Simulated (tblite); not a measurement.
Geometry relaxation of BSi₂H₅ClO₄F (part 1 of 2)

System: BSi₂H₅ClO₄F, SMILES OB(O)O[Si](F)(Cl)O[SiH3].
Method: GFN2-xTB geometry optimisation, gas phase (tblite 0.8.0).

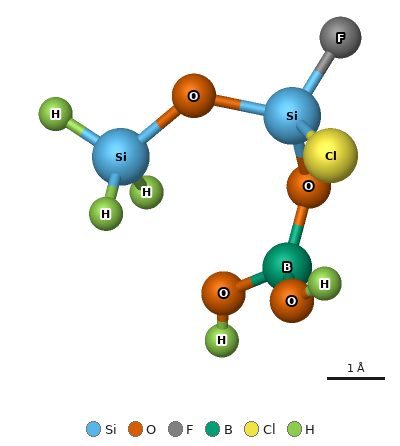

Figure 1. The structure as given in the input (ball-and-stick view, seen at a tilt). Bond lengths as drawn: B–O 1.47 to 1.51 Å, Cl–Si 2.13 Å, F–Si 1.67 Å, H–O 0.96 to 0.97 Å, H–Si 1.40 to 1.44 Å and O–Si 1.76 to 1.78 Å.

## Input file
```
{"job": {"kind": "relax", "xc": "GFN2-xTB", "basis": "xTB"}, "charge": 0, "multiplicity": 1}
Si    -0.431858     1.371459    -2.004798
O      0.328707     1.338883    -0.405361
Si    -0.178283     0.297677     0.942039
F     -0.512895     2.941912    -2.572096
O     -2.047218     0.689132    -1.909582
B     -2.356872    -0.744516    -1.688745
O     -2.951810    -1.079877    -0.344359
O     -1.439887    -1.730351    -2.291102
Cl     0.731336     0.210082    -3.365774
H     -1.615838     0.219563     0.926929
H      0.254379     0.860949     2.147049
H      0.326743    -0.995266     0.785550
H     -3.684336    -1.684254    -0.186902
H     -0.881733    -1.584592    -3.072041
```

The first line tells a small driver script what to run in tblite; the rest is the geometry in Å.

Launch command:
```bash
OMP_NUM_THREADS=1 python <driver script> task.json out
```

## What the program printed
```
step      E/eV     max force
  0    -900.42288    3.597
  1    -901.35677    2.488
  2    -902.31114    3.306
  3    -902.57906    1.037
  4    -902.69528    1.014
  5    -902.87503    1.550
  6    -902.95033    0.970
  7    -903.07184    0.875
  8    -903.10756    0.704
  9    -903.16198    0.593
 10    -903.20320    0.562
 11    -903.23397    0.408
 12    -903.25553    0.435
 13    -903.27169    0.365
 14    -903.28632    0.432
 15    -903.29715    0.379
 16    -903.30865    0.252
 17    -903.32055    0.299
 18    -903.32911    0.281
 19    -903.33438    0.216
 20    -903.33825    0.214
 21    -903.34261    0.214
 22    -903.34890    0.250
 23    -903.35696    0.275
 24    -903.36649    0.332
 25    -903.37541    0.231
 26    -903.38103    0.188
 27    -903.38486    0.162
 28    -903.38976    0.217
 29    -903.39736    0.308
 30    -903.40687    0.309
 31    -903.41316    0.185
 32    -903.41625    0.139
 33    -903.41813    0.124
 34    -903.41980    0.175
 35    -903.42286    0.212
 36    -903.42603    0.164
 37    -903.42837    0.087
 38    -903.42965    0.108
 39    -903.43071    0.109
 40    -903.43195    0.109
 41    -903.43329    0.128
 42    -903.43446    0.112
 43    -903.43529    0.073
 44    -903.43599    0.065
 45    -903.43653    0.058
 46    -903.43707    0.071
 47    -903.43759    0.062
 48    -903.43821    0.067
 49    -903.43904    0.089
 50    -903.44015    0.108
 51    -903.44144    0.097
 52    -903.44254    0.085
 53    -903.44308    0.087
 54    -903.44383    0.075
 55    -903.44439    0.070
 56    -903.44543    0.097
 57    -903.44698    0.149
 58    -903.44942    0.158
 59    -903.45096    0.258
 60    -903.45020    0.198
 61    -903.45427    0.121
 62    -903.45545    0.088
 63    -903.45733    0.100
 64    -903.46007    0.239
 65    -903.46374    0.173
 66    -903.46616    0.094
 67    -903.46562    0.270
 68    -903.47088    0.089
 69    -903.47258    0.080
 70    -903.47499    0.162
 71    -903.47710    0.106
 72    -903.47826    0.104
 73    -903.48080    0.078
 74    -903.48181    0.146
 75    -903.48292    0.188
 76    -903.48412    0.151
 77    -903.48552    0.119
 78    -903.48755    0.085
 79    -903.48898    0.071
 80    -903.48980    0.053
 81    -903.49027    0.066
 82    -903.49072    0.066
 83    -903.49146    0.077
 84    -903.49248    0.064
 85    -903.49360    0.067
 86    -903.49441    0.056
 87    -903.49492    0.052
 88    -903.49524    0.056
 89    -903.49559    0.065
 90    -903.49603    0.061
 91    -903.49649    0.044
 92    -903.49688    0.039
 93    -903.49712    0.034
 94    -903.49725    0.032
 95    -903.49735    0.031
 96    -903.49749    0.032
 97    -903.49773    0.041
 98    -903.49802    0.040
 99    -903.49827    0.041
100    -903.49843    0.037
101    -903.49854    0.030
102    -903.49865    0.027
103    -903.49881    0.028
104    -903.49905    0.048
105    -903.49939    0.077
106    -903.49991    0.097
107    -903.50072    0.091
108    -903.50187    0.076
109    -903.50338    0.100
110    -903.50500    0.120
111    -903.50696    0.172
112    -903.50787    0.260
113    -903.51271    0.241
114    -903.51148    0.447
115    -903.52147    0.206
116    -903.52510    0.279
117    -903.52798    0.170
118    -903.53220    0.239
119    -903.53411    0.278
120    -903.53757    0.116
121    -903.54040    0.144
122    -903.54250    0.130
123    -903.54339    0.129
124    -903.54454    0.129
125    -903.54543    0.095
126    -903.54637    0.075
127    -903.54760    0.112
128    -903.54848    0.075
129    -903.54955    0.081
130    -903.55003    0.049
131    -903.55027    0.036
132    -903.55057    0.042
133    -903.55085    0.045
134    -903.55110    0.034
135    -903.55135    0.049
136    -903.55163    0.042
137    -903.55196    0.049
138    -903.55230    0.052
139    -903.55269    0.065
140    -903.55318    0.085
141    -903.55376    0.103
142    -903.55443    0.112
143    -903.55534    0.113
144    -903.55682    0.150
145    -903.55934    0.210
146    -903.56293    0.235
147    -903.56702    0.179
148    -903.57065    0.207
149    -903.56483    0.466
150    -903.57441    0.151
151    -903.57551    0.138
152    -903.57780    0.088
153    -903.57837    0.098
154    -903.57897    0.092
155    -903.57950    0.078
156    -903.58006    0.072
157    -903.58069    0.073
158    -903.58092    0.032
159    -903.58116    0.038
160    -903.58138    0.035
161    -903.58146    0.022
162    -903.58152    0.017
163    -903.58156    0.013
164    -903.58160    0.014
165    -903.58163    0.015
166    -903.58167    0.014
167    -903.58172    0.017
168    -903.58177    0.018
169    -903.58184    0.021
170    -903.58193    0.026
171    -903.58204    0.028
172    -903.58217    0.033
173    -903.58235    0.038
174    -903.58254    0.040
175    -903.58274    0.036
176    -903.58289    0.035
177    -903.58300    0.034
178    -903.58310    0.033
179    -903.58318    0.031
180    -903.58329    0.024
181    -903.58342    0.023
182    -903.58358    0.026
183    -903.58378    0.029
184    -903.58406    0.043
185    -903.58442    0.049
186    -903.58487    0.053
187    -903.58520    0.090
188    -903.58558    0.052
189    -903.58580    0.033
190    -903.58604    0.031
191    -903.58619    0.045
192    -903.58641    0.051
193    -903.58663    0.046
194    -903.58678    0.041
195    -903.58694    0.036
196    -903.58707    0.047
197    -903.58716    0.029
198    -903.58724    0.026
199    -903.58730    0.020
200    -903.58735    0.024
201    -903.58735    0.024
202    -903.58871    0.084
203    -903.58947    0.033
204    -903.58996    0.103
205    -903.59061    0.071
206    -903.59109    0.035
207    -903.59157    0.072
208    -903.59137    0.079
209    -903.59085    0.125
210    -903.59106    0.100
211    -903.59194    0.034
212    -903.59214    0.038
213    -903.59208    0.103
214    -903.59232    0.032
215    -903.59236    0.022
216    -903.59244    0.031
217    -903.59251    0.033
218    -903.59252    0.020
219    -903.59256    0.006
```

## Trajectory as extended XYZ (Å, eV, eV/Å), 26 frames, from step=0 to step=219
```
14
Properties=species:S:1:pos:R:3:forces:R:3 step=0 energy=-900.42288
Si   -0.4319    1.3715   -2.0048   -0.4160  -0.6750   1.8510
O     0.3287    1.3389   -0.4054   -2.1790  -1.0220  -1.9670
Si   -0.1783    0.2977    0.9420   -0.6680   1.4850  -2.0770
F    -0.5129    2.9419   -2.5721   -0.0330  -2.1590   0.8530
O    -2.0472    0.6891   -1.9096    2.0180  -1.3560   0.0130
B    -2.3569   -0.7445   -1.6887    2.8880  -0.2620   1.8630
O    -2.9518   -1.0799   -0.3444    0.6970   0.9620  -3.3950
O    -1.4399   -1.7304   -2.2911   -2.6570   1.5680   1.0950
Cl    0.7313    0.2101   -3.3658   -0.9240   1.1500   1.1350
H    -1.6158    0.2196    0.9269   -0.2290   0.2430   0.0540
H     0.2544    0.8609    2.1470    0.7210   0.9340   0.9990
H     0.3267   -0.9953    0.7856    0.8170  -1.3330  -0.4160
H    -3.6843   -1.6843   -0.1869    0.4850   0.0230  -0.5370
H    -0.8817   -1.5846   -3.0720   -0.5200   0.4430   0.5300
14
Properties=species:S:1:pos:R:3:forces:R:3 step=9 energy=-903.16198
Si   -0.4370    1.2471   -1.8898    0.4780  -0.1070  -0.3350
O     0.1846    1.2068   -0.4122    0.0800   0.1150  -0.2080
Si   -0.2139    0.3100    0.9142    0.2110  -0.0290   0.1760
F    -0.5948    2.7420   -2.4096   -0.1050  -0.0160   0.2050
O    -1.8667    0.5490   -1.8940    0.0120   0.0220  -0.2280
B    -2.2071   -0.7529   -1.5895    0.0790   0.4780  -0.2910
O    -3.0708   -0.8482   -0.5763   -0.2210  -0.1900  -0.1360
O    -1.6479   -1.7794   -2.2686   -0.2440   0.0450   0.2130
Cl    0.7185    0.3195   -3.2623   -0.0610   0.1880   0.3500
H    -1.6579    0.2908    0.9795   -0.1070  -0.0410   0.2100
H     0.3699    1.0328    2.0364    0.1150   0.1050  -0.1240
H     0.4133   -0.9962    0.6801   -0.0660   0.0290   0.0420
H    -3.4357   -1.7079   -0.4118   -0.1300  -0.4530   0.1370
H    -1.0142   -1.5025   -2.9354   -0.0410  -0.1450  -0.0110
14
Properties=species:S:1:pos:R:3:forces:R:3 step=18 energy=-903.32911
Si   -0.4098    1.2323   -1.9122    0.1520   0.0270   0.0020
O     0.2021    1.1794   -0.4308   -0.0820   0.0220  -0.1340
Si   -0.1743    0.3446    0.9343    0.0740   0.0120   0.0430
F    -0.6468    2.7617   -2.2833    0.0080  -0.0430  -0.0290
O    -1.8622    0.5653   -1.9515    0.0280  -0.0070  -0.0690
B    -2.2817   -0.6978   -1.6393   -0.0100  -0.0980  -0.1050
O    -3.2160   -0.8748   -0.6906    0.0240   0.1000   0.0430
O    -1.7436   -1.7869   -2.2379   -0.0120  -0.0430   0.0020
Cl    0.8564    0.3634   -3.1921   -0.1700   0.1600   0.1550
H    -1.6124    0.2808    1.1141   -0.1070   0.0230   0.0550
H     0.4869    1.1423    1.9468    0.1310   0.0950   0.0600
H     0.3886   -0.9805    0.7073    0.0700  -0.1460   0.0590
H    -3.3644   -1.7993   -0.4961   -0.1590  -0.0610  -0.0110
H    -1.0823   -1.6196   -2.9080    0.0530  -0.0390  -0.0710
14
Properties=species:S:1:pos:R:3:forces:R:3 step=27 energy=-903.38486
Si   -0.4479    1.2513   -1.8853    0.1200  -0.0670  -0.0850
O     0.1357    1.1446   -0.4016   -0.0480   0.0720  -0.0920
Si   -0.1032    0.3573    1.0189   -0.0180   0.0930  -0.0800
F    -0.6856    2.7826   -2.2508   -0.0860  -0.0750   0.0810
O    -1.8557    0.5118   -2.0420    0.0500  -0.0250   0.0390
B    -2.3027   -0.7397   -1.7156   -0.0300  -0.0360  -0.0340
O    -3.2544   -0.8691   -0.7755   -0.0150   0.1260   0.0250
O    -1.7978   -1.8585   -2.2858    0.0220  -0.0090  -0.0100
Cl    0.9027    0.4959   -3.1292    0.0120   0.0030  -0.0500
H    -1.5385    0.3160    1.2622   -0.0260   0.0160   0.1260
H     0.6718    1.2454    1.8751    0.0000  -0.0940   0.0940
H     0.4144   -1.0000    0.8306    0.0680   0.0240   0.0490
H    -3.4913   -1.7795   -0.6030   -0.0820  -0.0500   0.0050
H    -1.1070   -1.7474   -2.9371    0.0310   0.0200  -0.0680
14
Properties=species:S:1:pos:R:3:forces:R:3 step=36 energy=-903.42603
Si   -0.4490    1.2284   -1.8886    0.0530  -0.0200   0.0040
O     0.0764    1.1237   -0.3838   -0.0020   0.0190  -0.0130
Si   -0.0434    0.4131    1.0865    0.0990   0.0950   0.0890
F    -0.8117    2.7534   -2.1769   -0.0090  -0.0540   0.0110
O    -1.7945    0.4079   -2.1253   -0.0070   0.0160  -0.0300
B    -2.3280   -0.8045   -1.8063    0.0570  -0.0470   0.0990
O    -3.3113   -0.8461   -0.8910   -0.0440   0.0310  -0.0360
O    -1.8536   -1.9518   -2.3517   -0.0570   0.0470  -0.0360
Cl    0.9803    0.6270   -3.1276   -0.0290   0.0370   0.0270
H    -1.4375    0.3927    1.5141   -0.0030   0.0440  -0.0190
H     0.8421    1.2753    1.8678   -0.0780  -0.0160  -0.0120
H     0.4854   -0.9425    0.9605    0.0170  -0.0760  -0.0570
H    -3.6645   -1.7198   -0.7256   -0.0090  -0.0340   0.0010
H    -1.1503   -1.8461   -2.9913    0.0120  -0.0420  -0.0270
14
Properties=species:S:1:pos:R:3:forces:R:3 step=45 energy=-903.43653
Si   -0.4548    1.2071   -1.8611    0.0180   0.0230   0.0010
O     0.0426    1.0934   -0.3494    0.0220   0.0290   0.0070
Si    0.0383    0.4537    1.1559   -0.0140   0.0470  -0.0050
F    -0.9056    2.7154   -2.1134    0.0000   0.0120   0.0180
O    -1.7370    0.3202   -2.1793    0.0080   0.0110   0.0080
B    -2.3517   -0.8528   -1.8735    0.0320  -0.0310   0.0380
O    -3.3781   -0.8323   -1.0046    0.0170  -0.0060  -0.0160
O    -1.9299   -2.0229   -2.4134   -0.0470  -0.0200  -0.0210
Cl    1.0362    0.7615   -3.0878   -0.0130  -0.0040   0.0200
H    -1.3237    0.4901    1.6802   -0.0050   0.0000  -0.0260
H     0.9562    1.3433    1.8623   -0.0040  -0.0270  -0.0250
H     0.5302   -0.9171    1.0182    0.0150  -0.0110   0.0090
H    -3.7807   -1.6853   -0.8419   -0.0090  -0.0140  -0.0180
H    -1.2015   -1.9635   -3.0315   -0.0210  -0.0080   0.0100
14
Properties=species:S:1:pos:R:3:forces:R:3 step=54 energy=-903.44383
Si   -0.4597    1.2044   -1.8164    0.0210   0.0050  -0.0070
O     0.0380    1.1136   -0.3049   -0.0140  -0.0110   0.0200
Si    0.1098    0.5067    1.2091    0.0110   0.0650   0.0360
F    -1.0125    2.6881   -2.0241   -0.0290  -0.0650  -0.0170
O    -1.6259    0.1891   -2.1877    0.0000   0.0110   0.0300
B    -2.3656   -0.9188   -1.9328    0.0160   0.0060   0.0090
O    -3.4242   -0.8292   -1.1047    0.0520   0.0210  -0.0280
O    -2.0504   -2.1081   -2.5048   -0.0070   0.0060   0.0060
Cl    1.0757    0.8966   -3.0263   -0.0020   0.0130  -0.0150
H    -1.2203    0.6045    1.8031   -0.0020  -0.0420  -0.0320
H     1.0830    1.3897    1.8427    0.0210   0.0070   0.0050
H     0.5904   -0.8697    1.0906   -0.0330  -0.0200   0.0000
H    -3.9147   -1.6455   -1.0063   -0.0050  -0.0040   0.0030
H    -1.2832   -2.1107   -3.0766   -0.0290   0.0080  -0.0100
14
Properties=species:S:1:pos:R:3:forces:R:3 step=63 energy=-903.45733
Si   -0.4568    1.1674   -1.7479   -0.0420  -0.0030  -0.0070
O     0.0396    1.1517   -0.2342    0.0500   0.0270  -0.0080
Si    0.2066    0.5958    1.2910   -0.0300   0.0010  -0.0050
F    -1.2107    2.5650   -1.9410   -0.0200  -0.0710  -0.0250
O    -1.4245   -0.0354   -2.1343    0.0260  -0.0050  -0.0070
B    -2.3582   -1.0049   -1.9936    0.0090   0.0110   0.0030
O    -3.4474   -0.7999   -1.2260   -0.0010  -0.0100  -0.0080
O    -2.2025   -2.1931   -2.6316   -0.0030   0.0320  -0.0070
Cl    1.0934    1.0864   -2.9730   -0.0260   0.0110   0.0240
H    -1.1063    0.7327    1.9156    0.0390  -0.0180   0.0390
H     1.2471    1.4473    1.8660   -0.0600   0.0080  -0.0560
H     0.6431   -0.7937    1.1687   -0.0090  -0.0530   0.0440
H    -4.0671   -1.5326   -1.2297    0.0670   0.0710   0.0220
H    -1.4159   -2.2760   -3.1692    0.0000   0.0000  -0.0070
14
Properties=species:S:1:pos:R:3:forces:R:3 step=72 energy=-903.47826
Si   -0.4581    1.1058   -1.6947    0.0250  -0.0040  -0.0230
O     0.0693    1.2111   -0.1924   -0.0240  -0.1010   0.0060
Si    0.2477    0.6382    1.3314   -0.0430  -0.0030  -0.0200
F    -1.4270    2.3542   -1.9301   -0.0390   0.0720   0.0330
O    -1.2240   -0.2461   -2.0495    0.0510  -0.0260  -0.0030
B    -2.3111   -1.0531   -2.0199   -0.0150   0.0030  -0.0080
O    -3.3950   -0.7233   -1.2901    0.0210  -0.0210   0.0190
O    -2.3020   -2.2061   -2.7335    0.0000   0.0140  -0.0370
Cl    1.0602    1.2289   -2.9532    0.0030  -0.0040   0.0350
H    -1.0434    0.7815    1.9982    0.0050   0.0200   0.0010
H     1.3031    1.4947    1.8609   -0.0080   0.0200  -0.0180
H     0.6496   -0.7679    1.2577    0.0030   0.0190  -0.0350
H    -4.1112   -1.3564   -1.3623    0.0220   0.0460   0.0300
H    -1.5177   -2.3508   -3.2619    0.0000  -0.0340   0.0200
14
Properties=species:S:1:pos:R:3:forces:R:3 step=81 energy=-903.49027
Si   -0.4836    1.0743   -1.6931    0.0260  -0.0130   0.0070
O    -0.0029    1.1308   -0.1760    0.0080   0.0100  -0.0010
Si    0.2536    0.6397    1.3600   -0.0240   0.0140  -0.0200
F    -1.5033    2.2909   -1.8897   -0.0150   0.0060   0.0070
O    -1.1572   -0.3163   -2.0941    0.0000   0.0040  -0.0590
B    -2.2874   -1.0685   -2.0628    0.0080   0.0150  -0.0090
O    -3.3369   -0.6775   -1.3161    0.0380   0.0530   0.0100
O    -2.3353   -2.2117   -2.7885    0.0230  -0.0220   0.0200
Cl    1.0509    1.3098   -2.9143   -0.0160   0.0010   0.0350
H    -1.0032    0.8141    2.0830    0.0060   0.0070  -0.0080
H     1.3205    1.5379    1.7888    0.0100  -0.0050   0.0290
H     0.6645   -0.7632    1.3102    0.0100  -0.0030   0.0080
H    -4.1061   -1.2428   -1.3731   -0.0190  -0.0490  -0.0030
H    -1.5332   -2.4067   -3.2733   -0.0550  -0.0180  -0.0150
```

The GFN2-xTB geometry optimisation behind this (14 atoms in its input) needed 5.6 s (wall time) on one thread of Arm Neoverse V2. The host was shared, so the time is rough.
